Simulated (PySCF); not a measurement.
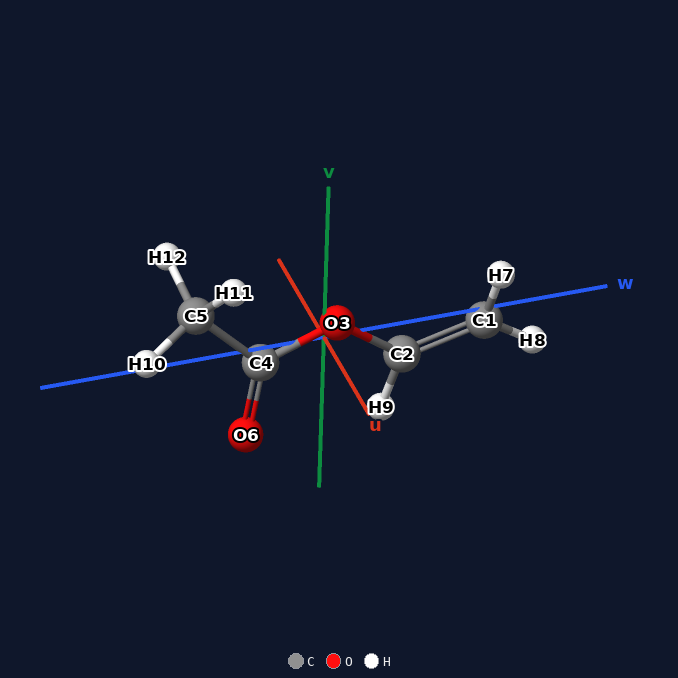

The lines u, v and w are the principal axes of the static dipole polarisability. Geometry: a frame of a GFN2-xTB molecular-dynamics simulation, not a minimum. Computed with PBE0/def2-SVPD (PySCF 2.14.0).

### Along which axis is the molecule most polarisable, and along which least?

Most along w (close to the long direction C1···C5), least along u.

### Give the three principal values.

u 40.5, v 54.0, w 79.4 bohr³; mean 58.0, anisotropy 34.2 bohr³.

Timing: the TDDFT PBE0/def2-SVPD run behind this (12 atoms in its input) took 12 s on one thread of AMD EPYC 7R43, with a peak memory of 0.73 GiB. The host was shared with other jobs.
